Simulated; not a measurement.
Run report: BHClF3, geometry relaxation

BHClF3, computed with RKS PBE0-D4/def2-SVP.

The input holds or restrains some coordinates. It belongs to a series of runs on one base structure; here: pulled along the bonds that form and break, towards end B. Figures and captions count atoms from 1; the log counts them from 0 in places.

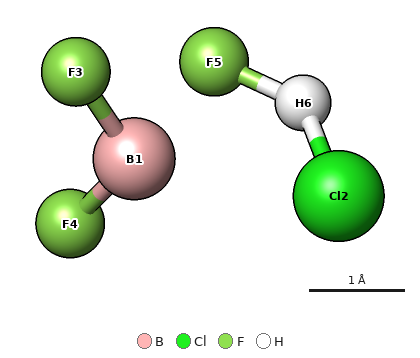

The structure as given in the input (ball-and-stick view, seen at a tilt; atoms are numbered from 1 in the order of the input). Bond lengths as drawn: B–F 1.32 Å, Cl–H 1.36 Å and F–H 1.09 Å.

Input file
```yaml
crystal:
  periodic: [false, false, false]
  atoms:
    - { symbol: B, position_ang: [0.0, 0.0, 0.0] }
    - { symbol: Cl, position_ang: [0.0, 0.0, 2.21] }
    - { symbol: F, position_ang: [1.1431, 0.0, -0.66] }
    - { symbol: F, position_ang: [-1.1431, 0.0, -0.66] }
    - { symbol: F, position_ang: [0.0677, -1.5359, 0.5108] }
    - { symbol: H, position_ang: [0.0526, -1.1933, 1.5499] }
basis:
  gaussian: { orbitals: def2-SVP }
hamiltonian:
  xc: pbe0
  dispersion: d4
relax:
  f_tol: 0.15
  max_steps: 25
  restrain:
    - { distance: [0, 4], at: 1.32, k: 30.0 }
    - { distance: [5, 1], at: 1.37, k: 30.0 }
    - { distance: [0, 1], at: 3.06, k: 30.0 }
    - { distance: [5, 4], at: 2.12, k: 30.0 }
```

Run as:
```bash
dft run input.yaml --threads 1 --pin off --max-ram 2048MiB --backend cpu --events-out ev --progress --plain --runs-dir out
```

Output
```
The last accepted step is kept in [file] (removed where the run ends without a failure and the disk answers)
Engine: dft, x86_64-unknown-linux-gnu
Functional definition: PBE0
  parameter a = 0.25
  parameter kappa = 0.804
  parameter beta = 0.06672455060314922
  exchange = (1 - a)*pbe_x(kappa = kappa, mu = beta*pi^2/3) + a*exact_x
  correlation = pbe_c(beta = beta)
822 factors; integrals over basis functions are off by at most 4.0e-4 eV
mean field evaluation 1: about -21342.2202 eV, gradient 4.1e1 eV
mean field evaluation 2: about -21339.5418 eV, gradient 6.0e1 eV
mean field evaluation 4: about -21344.7772 eV, gradient 8.1e-1 eV
mean field evaluation 8: about -21344.8429 eV, gradient 7.1e-2 eV
mean field -21344.84287846 eV, -784.4085077294 hartree, gradient 2.0e-5 eV, S^2 0.000000; 0 other end points of the search recorded, 0 dependent functions left out
the calculation of the forces begins
reference -21344.84289736 eV, -784.4085084238 hartree; 25, 25 occupied and 54, 54 virtual orbitals, 822 factors
relax step   1: F+E_penalty+E_count = -21344.92639918 eV  Δ(F+E_penalty+E_count) = +0.000e0 eV  max|allowed force component| = 4.576e0 eV/Å  E_restraint = 27.97133436 eV  max|allowed force component, restraints' pulls added| = 3.431e1 eV/Å  Δτ_max = 0.0000 Å  (25 SCF iters, accepted)
  distance B 0 - F 4 = 1.6200 Å
  distance H 5 - Cl 1 = 1.3647 Å
  distance B 0 - Cl 1 = 2.2100 Å
  distance H 5 - F 4 = 1.0942 Å
these checks for a lower state are left out or cut short: starts, cluster_reference, orbital_swaps, neighbouring_geometries, increment
822 factors; integrals over basis functions are off by at most 3.4e-4 eV
mean field evaluation 16: about -21344.2350 eV, gradient 2.0e1 eV
mean field -21345.66240647 eV, -784.4386248280 hartree, gradient 1.4e-5 eV, S^2 0.000000; 0 other end points of the search recorded, 0 dependent functions left out
the calculation of the forces begins
reference -21345.66242608 eV, -784.4386255489 hartree; 25, 25 occupied and 54, 54 virtual orbitals, 822 factors
relax step   2: F+E_penalty+E_count = -21345.74624466 eV  Δ(F+E_penalty+E_count) = -8.198e-1 eV  max|allowed force component| = 5.580e0 eV/Å  E_restraint = 13.03798426 eV  max|allowed force component, restraints' pulls added| = 2.299e1 eV/Å  Δτ_max = 0.1965 Å  (35 SCF iters, accepted)
  distance B 0 - F 4 = 1.5239 Å
  distance H 5 - Cl 1 = 1.3917 Å
  distance B 0 - Cl 1 = 2.5257 Å
  distance H 5 - F 4 = 1.3840 Å
these checks for a lower state are left out or cut short: starts, cluster_reference, orbital_swaps, neighbouring_geometries, increment
822 factors; integrals over basis functions are off by at most 4.0e-4 eV
mean field -21346.62148696 eV, -784.4738703861 hartree, gradient 9.3e-6 eV, S^2 0.000000; 0 other end points of the search recorded, 0 dependent functions left out
the calculation of the forces begins
reference -21346.62150704 eV, -784.4738711241 hartree; 25, 25 occupied and 54, 54 virtual orbitals, 822 factors
relax step   3: F+E_penalty+E_count = -21346.70465729 eV  Δ(F+E_penalty+E_count) = -9.584e-1 eV  max|allowed force component| = 4.167e0 eV/Å  E_restraint = 3.09459799 eV  max|allowed force component, restraints' pulls added| = 1.151e1 eV/Å  Δτ_max = 0.1948 Å  (34 SCF iters, accepted)
  distance B 0 - F 4 = 1.3725 Å
  distance H 5 - Cl 1 = 1.3460 Å
  distance B 0 - Cl 1 = 2.8161 Å
  distance H 5 - F 4 = 1.7412 Å
these checks for a lower state are left out or cut short: starts, cluster_reference, orbital_swaps, neighbouring_geometries, increment
822 factors; integrals over basis functions are off by at most 4.9e-4 eV
mean field evaluation 32: about -21345.9865 eV, gradient 1.9e1 eV
mean field -21347.18734036 eV, -784.4946651149 hartree, gradient 9.6e-6 eV, S^2 0.000000; 0 other end points of the search recorded, 0 dependent functions left out
the calculation of the forces begins
reference -21347.18736094 eV, -784.4946658711 hartree; 25, 25 occupied and 54, 54 virtual orbitals, 822 factors
relax step   4: F+E_penalty+E_count = -21347.26809896 eV  Δ(F+E_penalty+E_count) = -5.634e-1 eV  max|allowed force component| = 1.440e0 eV/Å  E_restraint = 0.13826623 eV  max|allowed force component, restraints' pulls added| = 2.591e0 eV/Å  Δτ_max = 0.1948 Å  (34 SCF iters, accepted)
  distance B 0 - F 4 = 1.2977 Å
  distance H 5 - Cl 1 = 1.3192 Å
  distance B 0 - Cl 1 = 3.0435 Å
  distance H 5 - F 4 = 2.0434 Å
these checks for a lower state are left out or cut short: starts, cluster_reference, orbital_swaps, neighbouring_geometries, increment
822 factors; integrals over basis functions are off by at most 5.4e-4 eV
mean field -21347.29001362 eV, -784.4984382875 hartree, gradient 1.1e-5 eV, S^2 0.000000; 0 other end points of the search recorded, 0 dependent functions left out
the calculation of the forces begins
reference -21347.29003448 eV, -784.4984390543 hartree; 25, 25 occupied and 54, 54 virtual orbitals, 822 factors
relax step   5: F+E_penalty+E_count = -21347.37034690 eV  Δ(F+E_penalty+E_count) = -1.022e-1 eV  max|allowed force component| = 1.374e0 eV/Å  E_restraint = 0.01749760 eV  max|allowed force component, restraints' pulls added| = 6.343e-1 eV/Å  Δτ_max = 0.2000 Å  (28 SCF iters, accepted)
  distance B 0 - F 4 = 1.3196 Å
  distance H 5 - Cl 1 = 1.3391 Å
  distance B 0 - Cl 1 = 3.0558 Å
  distance H 5 - F 4 = 2.1061 Å
these checks for a lower state are left out or cut short: starts, cluster_reference, orbital_swaps, neighbouring_geometries, increment
822 factors; integrals over basis functions are off by at most 5.2e-4 eV
mean field -21347.31709007 eV, -784.4994333289 hartree, gradient 1.9e-5 eV, S^2 0.000000; 0 other end points of the search recorded, 0 dependent functions left out
the calculation of the forces begins
reference -21347.31711090 eV, -784.4994340943 hartree; 25, 25 occupied and 54, 54 virtual orbitals, 822 factors
relax step   6: F+E_penalty+E_count = -21347.39773092 eV  Δ(F+E_penalty+E_count) = -2.738e-2 eV  max|allowed force component| = 1.269e0 eV/Å  E_restraint = 0.01924480 eV  max|allowed force component, restraints' pulls added| = 4.261e-1 eV/Å  Δτ_max = 0.1306 Å  (27 SCF iters, accepted)
  distance B 0 - F 4 = 1.3185 Å
  distance H 5 - Cl 1 = 1.3351 Å
  distance B 0 - Cl 1 = 3.0578 Å
  distance H 5 - F 4 = 2.1122 Å
these checks for a lower state are left out or cut short: starts, cluster_reference, orbital_swaps, neighbouring_geometries, increment
822 factors; integrals over basis functions are off by at most 5.2e-4 eV
mean field -21347.33776479 eV, -784.5001931109 hartree, gradient 1.3e-5 eV, S^2 0.000000; 0 other end points of the search recorded, 0 dependent functions left out
the calculation of the forces begins
reference -21347.33778557 eV, -784.5001938743 hartree; 25, 25 occupied and 54, 54 virtual orbitals, 822 factors
relax step   7: F+E_penalty+E_count = -21347.41845327 eV  Δ(F+E_penalty+E_count) = -2.072e-2 eV  max|allowed force component| = 1.135e0 eV/Å  E_restraint = 0.02334589 eV  max|allowed force component, restraints' pulls added| = 2.710e-2 eV/Å  Δτ_max = 0.1084 Å  (28 SCF iters, accepted)
  distance B 0 - F 4 = 1.3214 Å
  distance H 5 - Cl 1 = 1.3308 Å
  distance B 0 - Cl 1 = 3.0584 Å
  distance H 5 - F 4 = 2.1237 Å
822 factors; integrals over basis functions are off by at most 5.2e-4 eV
mean field evaluation 64: about -21343.7333 eV, gradient 5.0e1 eV
```

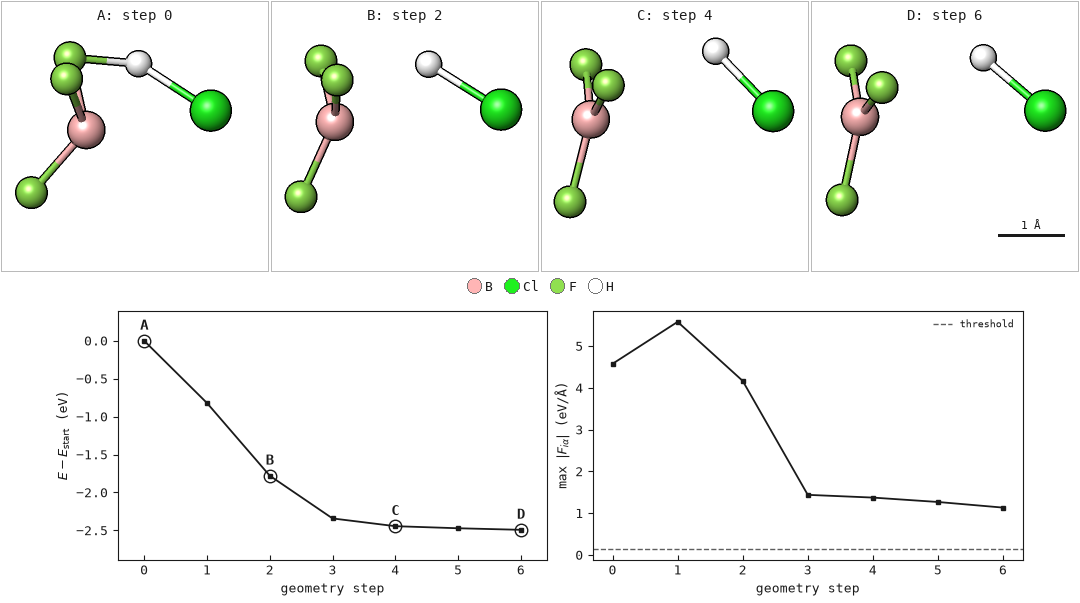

Frames of the restrained relaxation (ball-and-stick view, seen at a tilt) above the curves, on which the letters mark them (the first geometry is step 0 here and step 1 in the log).

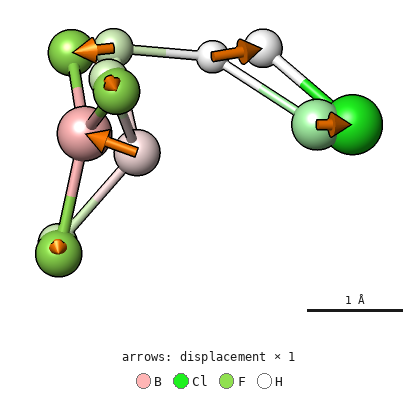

Start (faint) and end (solid) with the displacements as orange arrows, at true length (ball-and-stick view, seen at a tilt). The two geometries are laid on each other by the best rigid fit. The energy falls by 2.492 eV in 6 geometry steps. The largest force component goes from 4.6 to 1.1 eV/Å. The largest moves after the best rigid fit, 0.59 Å, are those of B1 and H6. By element the largest moves are B 0.59 Å, H 0.58 Å, F 0.46 Å, Cl 0.39 Å. Among the contacts that change: F5–H6 1.094 → 2.124 Å, B1–F5 1.620 → 1.321 Å, Cl2–H6 1.365 → 1.331 Å, B1–F3 1.320 → 1.308 Å. Among the angles that change: F3–B1–F5 97.0° → 119.5°, F4–B1–F5 101.2° → 119.5°. (Atoms are counted from 1 in the order of the input.)

```
mean field -21347.33776479 eV, -784.5001931109 hartree, gradient 1.3e-5 eV, S^2 0.000000; 1 other end points of the search recorded, 0 dependent functions left out
the calculation of the forces begins
reference -21347.33778557 eV, -784.5001938743 hartree; 25, 25 occupied and 54, 54 virtual orbitals, 822 factors
Total energy: -21347.41847405 eV, -784.5031591212 hartree
Atom 0 at     0.002416    -0.404561    -0.428383 Å, force    -0.002376     0.049790     0.004984 eV/Å
Atom 1 at     0.006886     0.096801     2.588658 Å, force     0.086954    -1.118813    -0.424869 eV/Å
Atom 2 at     1.139615     0.196358    -0.663695 Å, force     0.017978     0.011025    -0.017906 eV/Å
Atom 3 at    -1.133900     0.161950    -0.740583 Å, force    -0.016905     0.010327    -0.006421 eV/Å
Atom 4 at     0.004972    -1.630645     0.064263 Å, force     0.004023    -0.086982    -0.077559 eV/Å
Atom 5 at     0.100311    -1.149102     2.130440 Å, force    -0.089674     1.134653     0.521771 eV/Å
Dipole moment:     0.019896    -0.239264    -0.022760 e Å
```

Trajectory as extended XYZ (Å, eV, eV/Å), 7 frames, from step=1 to step=7
```
6
Properties=species:S:1:pos:R:3:forces:R:3 step=1 energy=-21344.92640
B     0.0000    0.0000    0.0000    0.2040  -4.5412  -0.1891
Cl    0.0000    0.0000    2.2100   -0.1864   4.5765   1.4805
F     1.1431    0.0000   -0.6600    0.0476   1.9959   0.5105
F    -1.1431    0.0000   -0.6600    0.0575   1.6164   0.7645
F     0.0677   -1.5359    0.5108   -0.2042  -1.6904  -2.2493
H     0.0526   -1.1933    1.5499    0.0815  -1.9572  -0.3171
6
Properties=species:S:1:pos:R:3:forces:R:3 step=2 energy=-21345.74624
B     0.0033   -0.1006   -0.1181    0.2328  -5.5804  -0.3861
Cl   -0.0011    0.0303    2.4042    0.0054   0.1349  -0.5834
F     1.1635    0.0265   -0.6881    0.3895   2.1630   0.1211
F    -1.1607    0.0210   -0.6838   -0.2543   1.7583   0.3814
F     0.0644   -1.5482    0.3543   -0.3458   1.0539   0.0883
H     0.0509   -1.1583    1.6822   -0.0276   0.4701   0.3788
6
Properties=species:S:1:pos:R:3:forces:R:3 step=3 energy=-21346.70466
B     0.0076   -0.2382   -0.2559    0.1307  -4.1670  -0.7522
Cl   -0.0015    0.0461    2.5459    0.0469  -0.8849  -0.6896
F     1.1807    0.0648   -0.6971    0.6008   2.1880  -0.2158
F    -1.1746    0.0526   -0.6884   -0.4080   1.7639   0.0260
F     0.0577   -1.5391    0.1787   -0.3207   0.0852   0.7805
H     0.0505   -1.1154    1.8675   -0.0497   1.0148   0.8511
6
Properties=species:S:1:pos:R:3:forces:R:3 step=4 energy=-21347.26810
B     0.0092   -0.3681   -0.4010    0.2872   0.5180  -0.8407
Cl   -0.0029    0.0797    2.6093    0.0412  -0.7756  -0.4138
F     1.2075    0.1386   -0.6903   -1.4096   0.4978   0.0299
F    -1.1955    0.1146   -0.6769    1.2481   0.4111   0.0474
F     0.0478   -1.5805    0.0601   -0.1277  -1.4400   0.6402
H     0.0543   -1.1135    2.0494   -0.0392   0.7887   0.5371
6
Properties=species:S:1:pos:R:3:forces:R:3 step=5 energy=-21347.37035
B    -0.0033   -0.3609   -0.4401    0.0302  -0.4522   0.0021
Cl   -0.0515    0.0638    2.5857    0.2565  -1.2583  -0.3469
F     1.1660    0.1566   -0.7188   -0.2469   0.4050  -0.0999
F    -1.1512    0.1620   -0.7888    0.2882   0.2985  -0.0381
F    -0.0094   -1.5545    0.1225   -0.0719  -0.3674  -0.0174
H     0.1697   -1.1963    2.1902   -0.2561   1.3743   0.5002
6
Properties=species:S:1:pos:R:3:forces:R:3 step=6 energy=-21347.39773
B    -0.0218   -0.3854   -0.4378    0.0895  -0.1034   0.0961
Cl    0.0252    0.0834    2.5835    0.1299  -1.2025  -0.3806
F     1.1408    0.1933   -0.5960   -0.1507   0.2140  -0.1470
F    -1.1456    0.1443   -0.8469    0.1490   0.1611  -0.0325
F    -0.0433   -1.5917    0.0940   -0.0749  -0.3383  -0.0532
H     0.1650   -1.1730    2.1538   -0.1428   1.2691   0.5171
6
Properties=species:S:1:pos:R:3:forces:R:3 step=7 energy=-21347.41845
B     0.0024   -0.4046   -0.4284   -0.0024   0.0498   0.0050
Cl    0.0069    0.0968    2.5887    0.0870  -1.1188  -0.4249
F     1.1396    0.1964   -0.6637    0.0180   0.0110  -0.0179
F    -1.1339    0.1620   -0.7406   -0.0169   0.0103  -0.0064
F     0.0050   -1.6306    0.0643    0.0040  -0.0870  -0.0776
H     0.1003   -1.1491    2.1304   -0.0897   1.1347   0.5218
```

Results in brief

| quantity | value |
| --- | --- |
| outcome | converged under the restraints of the input |
| total energy | −21347.4185 eV |
| mean-field energy | −21347.3378 eV |
| largest force (length of the vector) at the end, held atoms and coordinates included | 1.252 eV/Å |
| hardware | 1 thread of Intel Xeon @ 2.50GHz (Skylake/Cascade Lake), 32 GiB of memory available, shared host |
| wall time | 27 s |
| peak memory | 0.17 GiB |
